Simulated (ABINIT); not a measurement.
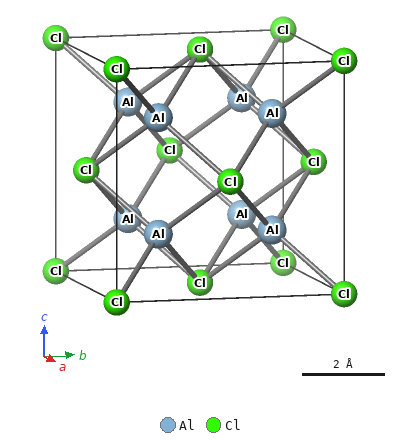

Fig. 1: The input geometry (ball-and-stick view of the cell 4 times as large as that of the calculation, set on its symmetry axes, seen slightly off an axis). An atom can appear more than once, as a periodic image. Near neighbours in the periodic cell (some may lie outside the picture): Al has 4 Cl at 2.50 Å; Cl has 8 Al at 2.50 Å.

## Phonon calculation of Al₂Cl (part 1 of 2)

System: Al₂Cl (Fm-3m, 3 atoms in the cell).
Method: Kohn-Sham DFT of a periodic cell, PBEsol, PseudoDojo NC SR PBEsol v0.4 stringent, no spin polarisation (ABINIT 10.8.3).

The structure was made by swapping elements on the sites of another compound; it need not be a known phase. The geometry was changed: volume scaled by 0.92.

## Output
```
.Version 10.8.3 of ABINIT
 DATASET    1 : space group Fm -3 m (#225); Bravais cF (face-center cubic)
================================================================================
 Values of the parameters that define the memory need for DATASET  1.
     intxc =       0    ionmov =       0      iscf =       7    lmnmax =       6
     lnmax =       6     mgfft =      40  mpssoang =       3    mqgrid =    3001
     natom =       3  nloc_mem =       1    nspden =       1   nspinor =       1
    nsppol =       1      nsym =      48    n1xccc =    2501    ntypat =       2
    occopt =       3   xclevel =       2
       mpw =        2427          nfft =       64000          nkpt =          10
================================================================================
================================================================================

 DATASET    2 : space group Fm -3 m (#225); Bravais cF (face-center cubic)
================================================================================
 Values of the parameters that define the memory need for DATASET  2 (RF).
     intxc =       0      iscf =       7    lmnmax =       6     lnmax =       6
     mgfft =      40  mpssoang =       3    mqgrid =    3001     natom =       3
  nloc_mem =       1    nspden =       1   nspinor =       1    nsppol =       1
      nsym =      48    n1xccc =    2501    ntypat =       2    occopt =       3
   xclevel =       2
      nfft =       64000          nkpt =         128
================================================================================
================================================================================

--------------------------------------------------------------------------------
------------- Echo of variables that govern the present computation ------------
--------------------------------------------------------------------------------
 -outvars: echo values of preprocessed input variables --------
            acell      1.8897261259E+00  1.8897261259E+00  1.8897261259E+00 Bohr
              amu      2.69815390E+01  3.54527000E+01
          chkprim           0
      chksymtnons           0
             ecut      2.90000000E+01 Hartree
           getwfk1          0
           getwfk2          1
              ixc     -116133
           jdtset        1    2
                       outvar_i_n : Printing only first  50 k-points.
           kptopt1          1
           kptopt2          2
         kptrlatt        4   -4    4     -4    4    4     -4   -4    4
          kptrlen      4.35606384E+01
            natom           3
            nband1         15
            nband2         15
           nbdbuf1          4
           nbdbuf2          2
           ndtset           2
            ngfft          40      40      40
             nkpt1         10
             nkpt2        128
            nline1          6
            nline2          4
           nnsclo           3
             nqpt1          0
             nqpt2          1
            nstep          80
             nsym          48
           ntypat           2
                       prtocc : prtvol=0, do not print more k-points.
           occopt           3
        optdriver1          0
        optdriver2          1
           prtden           0
        prtebands           0
           prteig           0
            prtwf1          1
            prtwf2          0
           rfphon1          0
           rfphon2          1
            rprim      0.0000000000E+00  2.8814121393E+00  2.8814121393E+00
                       2.8814121393E+00  0.0000000000E+00  2.8814121393E+00
                       2.8814121393E+00  2.8814121393E+00  0.0000000000E+00
           shiftk      5.00000000E-01  5.00000000E-01  5.00000000E-01
          spgroup         225
           tolsym      1.00000000E-06
           tolvrs1     1.00000000E-15
           tolvrs2     1.00000000E-05
           tolwfr1     1.00000000E-14
           tolwfr2     0.00000000E+00
           tsmear      7.34986444E-03 Hartree
            typat      1  1  2
                       outvars : Printing only first  50 k-points.
           xangst      1.4407060697E+00  1.4407060697E+00  1.4407060697E+00
                       4.3221182090E+00  4.3221182090E+00  4.3221182090E+00
                       0.0000000000E+00  0.0000000000E+00  0.0000000000E+00
            xcart      2.7225398996E+00  2.7225398996E+00  2.7225398996E+00
                       8.1676196987E+00  8.1676196987E+00  8.1676196987E+00
                       0.0000000000E+00  0.0000000000E+00  0.0000000000E+00
             xred      2.5000000000E-01  2.5000000000E-01  2.5000000000E-01
                       7.5000000000E-01  7.5000000000E-01  7.5000000000E-01
                       0.0000000000E+00  0.0000000000E+00  0.0000000000E+00
            znucl       13.00000   17.00000

================================================================================

 chkinp: Checking input parameters for consistency, jdtset=   1.

 chkinp: Checking input parameters for consistency, jdtset=   2.

================================================================================
== DATASET  1 ==================================================================

--- !DatasetInfo
iteration_state: {dtset: 1, }
dimensions: {natom: 3, nkpt: 10, mband: 15, nsppol: 1, nspinor: 1, nspden: 1, mpw: 2427, }
cutoff_energies: {ecut:  29.0, pawecutdg:  -1.0, }
electrons: {nelect:   1.30000000E+01, charge:   0.00000000E+00, occopt:   3.00000000E+00, tsmear:   7.34986444E-03, }
meta: {optdriver: 0, ionmov: 0, optcell: 0, iscf: 7, paral_kgb: 0, }
...

 Real(R)+Recip(G) space primitive vectors, cartesian coordinates (Bohr,Bohr^-1):
 R(1)=  0.0000000  5.4450798  5.4450798  G(1)= -0.0918260  0.0918260  0.0918260
 R(2)=  5.4450798  0.0000000  5.4450798  G(2)=  0.0918260 -0.0918260  0.0918260
 R(3)=  5.4450798  5.4450798  0.0000000  G(3)=  0.0918260  0.0918260 -0.0918260
 Unit cell volume ucvol=  3.2288119E+02 bohr^3
 Angles (23,13,12)=  6.00000000E+01  6.00000000E+01  6.00000000E+01 degrees

 getcut: wavevector=  0.0000  0.0000  0.0000  ngfft=  40  40  40
         ecut(hartree)=     29.000   => boxcut(ratio)=   2.14278

--- Pseudopotential description ------------------------------------------------
- pspini: atom type   1  psp file is ./Al.upf
  13.00000   3.00000  180301                  znucl, zion, pspdat
12 -116133 2 -1 1876                          pspcod,pspxc,lmax,lloc,mmax
     nproj     2     2     2

- pspini: atom type   2  psp file is ./Cl.upf
  17.00000   7.00000  180301                  znucl, zion, pspdat
12 -116133 2 -1 1028                          pspcod,pspxc,lmax,lloc,mmax
     nproj     2     2     2

   1.34230052E+02                                ecore*ucvol(ha*bohr**3)
--------------------------------------------------------------------------------

================================================================================

--- !BeginCycle
iteration_state: {dtset: 1, }
solver: {iscf: 7, nstep: 80, nline: 6, wfoptalg: 0, }
tolerances: {tolwfr: 1.00E-14, tolvrs: 1.00E-15, }
...

     iter   Etot(hartree)      deltaE(h)  residm     vres2
 ETOT  1  -20.885375025364    -2.089E+01 4.221E-05 4.241E+00
 ETOT  2  -20.885797886215    -4.229E-04 1.393E-11 1.368E+00
 ETOT  3  -20.886042250521    -2.444E-04 1.860E-12 3.224E-02
 ETOT  4  -20.886046772828    -4.522E-06 2.860E-13 1.039E-04
 ETOT  5  -20.886046781298    -8.470E-09 9.546E-15 3.417E-06
 ETOT  6  -20.886046781650    -3.523E-10 9.990E-15 1.156E-08
 ETOT  7  -20.886046781652    -1.585E-12 8.735E-15 1.562E-11
 ETOT  8  -20.886046781652    -1.350E-13 8.625E-15 1.007E-13
 ETOT  9  -20.886046781651     7.248E-13 8.589E-15 6.795E-16

 At SCF step    9  max residual=  8.59E-15 < tolwfr=  1.00E-14 AND vres2   =  6.79E-16 < tolvrs=  1.00E-15 =>converged.

 Cartesian components of stress tensor (hartree/bohr^3)
  sigma(1 1)= -8.01398664E-04  sigma(3 2)=  0.00000000E+00
  sigma(2 2)= -8.01398664E-04  sigma(3 1)=  0.00000000E+00
  sigma(3 3)= -8.01398664E-04  sigma(2 1)=  0.00000000E+00

--- !ResultsGS
iteration_state: {dtset: 1, }
comment   : Summary of ground state results
lattice_vectors:
- [  0.0000000,   5.4450798,   5.4450798, ]
- [  5.4450798,   0.0000000,   5.4450798, ]
- [  5.4450798,   5.4450798,   0.0000000, ]
lattice_lengths: [   7.70051,    7.70051,    7.70051, ]
lattice_angles: [ 60.000,  60.000,  60.000, ] # degrees, (23, 13, 12)
lattice_volume:   3.2288119E+02
convergence: {deltae:  7.248E-13, res2:  6.795E-16, residm:  8.589E-15, diffor: null, }
etotal    :  -2.08860468E+01
entropy   :   0.00000000E+00
fermie    :   3.02076321E-01
cartesian_stress_tensor: # hartree/bohr^3
- [ -8.01398664E-04,   0.00000000E+00,   0.00000000E+00, ]
- [  0.00000000E+00,  -8.01398664E-04,   0.00000000E+00, ]
- [  0.00000000E+00,   0.00000000E+00,  -8.01398664E-04, ]
pressure_GPa:   2.3578E+01
xred      :
- [  2.5000E-01,   2.5000E-01,   2.5000E-01, Al]
- [  7.5000E-01,   7.5000E-01,   7.5000E-01, Al]
- [  0.0000E+00,   0.0000E+00,   0.0000E+00, Cl]
cartesian_forces: # hartree/bohr
- [ -0.00000000E+00,  -0.00000000E+00,  -0.00000000E+00, ]
- [ -0.00000000E+00,  -0.00000000E+00,  -0.00000000E+00, ]
- [ -0.00000000E+00,  -0.00000000E+00,  -0.00000000E+00, ]
force_length_stats: {min:   0.00000000E+00, max:   0.00000000E+00, mean:   0.00000000E+00, }
...

 Integrated electronic density in atomic spheres:
 ------------------------------------------------
 Atom  Sphere_radius  Integrated_density
    1        2.00000          0.92453869
    2        2.00000          0.92453869
    3        2.00000          5.13613819
================================================================================

 ----iterations are completed or convergence reached----

 Mean square residual over all n,k,spin=   19.796E-16; max=  85.893E-16
 reduced coordinates (array xred) for    3 atoms
       0.250000000000      0.250000000000      0.250000000000
       0.750000000000      0.750000000000      0.750000000000
       0.000000000000      0.000000000000      0.000000000000
 rms dE/dt=  0.0000E+00; max dE/dt=  0.0000E+00; dE/dt below (all hartree)
    1       0.000000000000      0.000000000000      0.000000000000
    2       0.000000000000      0.000000000000      0.000000000000
    3       0.000000000000      0.000000000000      0.000000000000

 cartesian coordinates (angstrom) at end:
    1      1.44070606965000     1.44070606965000     1.44070606965000
    2      4.32211820895000     4.32211820895000     4.32211820895000
    3      0.00000000000000     0.00000000000000     0.00000000000000

 cartesian forces (hartree/bohr) at end:
    1     -0.00000000000000    -0.00000000000000    -0.00000000000000
    2     -0.00000000000000    -0.00000000000000    -0.00000000000000
    3     -0.00000000000000    -0.00000000000000    -0.00000000000000
 frms,max,avg= 0.0000000E+00 0.0000000E+00   0.000E+00  0.000E+00  0.000E+00 h/b

 cartesian forces (eV/Angstrom) at end:
    1     -0.00000000000000    -0.00000000000000    -0.00000000000000
    2     -0.00000000000000    -0.00000000000000    -0.00000000000000
    3     -0.00000000000000    -0.00000000000000    -0.00000000000000
 frms,max,avg= 0.0000000E+00 0.0000000E+00   0.000E+00  0.000E+00  0.000E+00 e/A
 length scales=  1.889726125908  1.889726125908  1.889726125908 bohr
              =  1.000000000000  1.000000000000  1.000000000000 angstroms
 Fermi (or HOMO) energy (hartree) =   0.30208   Average Vxc (hartree)=  -0.38188
 Eigenvalues (hartree) for nkpt=  10  k points:
 kpt#   1, nband= 15, wtk=  0.09375, kpt= -0.1250 -0.2500  0.0000 (reduced coord)
  -0.40418   -0.02470    0.02669    0.02685    0.16743    0.25437    0.31509    0.32246
   0.36805    0.45860    0.49888    0.55316    0.59293    0.63665    0.67493
      occupation numbers for kpt#   1
   2.00000    2.00000    2.00000    2.00000    2.00000    1.99697    0.29090    0.11754
   0.00025    0.00000    0.00000    0.00000    0.00000    0.00000    0.00000
 prteigrs : prtvol=0 or 1, do not print more k-points.
```
